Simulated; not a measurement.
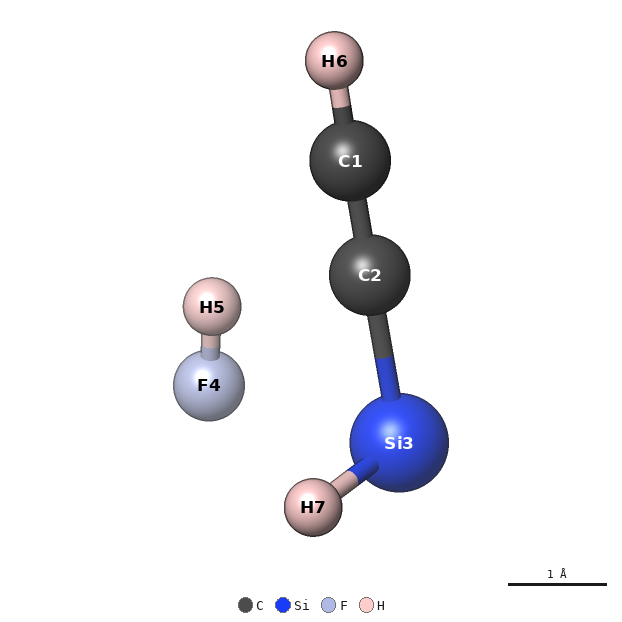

Orthographic view. Distant atoms are faded towards the background colour. The geometry was computed by an optimisation with PBE0-D4/def2-TZVP. No frequency run is at hand to confirm it as a minimum.

List all interatomic distances (Å) as a matrix.

```tsv
atom	C1	C2	Si3	F4	H5	H6	H7
C1	0.00						
C2	1.21	0.00					
Si3	3.08	1.87	0.00				
F4	3.35	2.62	2.26	0.00			
H5	2.52	2.04	2.42	0.94	0.00		
H6	1.07	2.28	4.14	4.19	3.29	0.00	
H7	3.56	2.47	1.52	2.63	2.78	4.57	0.00
```

Cost: the PBE0-D4/def2-TZVP run behind this (7 atoms in its input) took 29 s of wall time on 2 threads of Arm Neoverse V1. The host was shared, and the program was a development build.
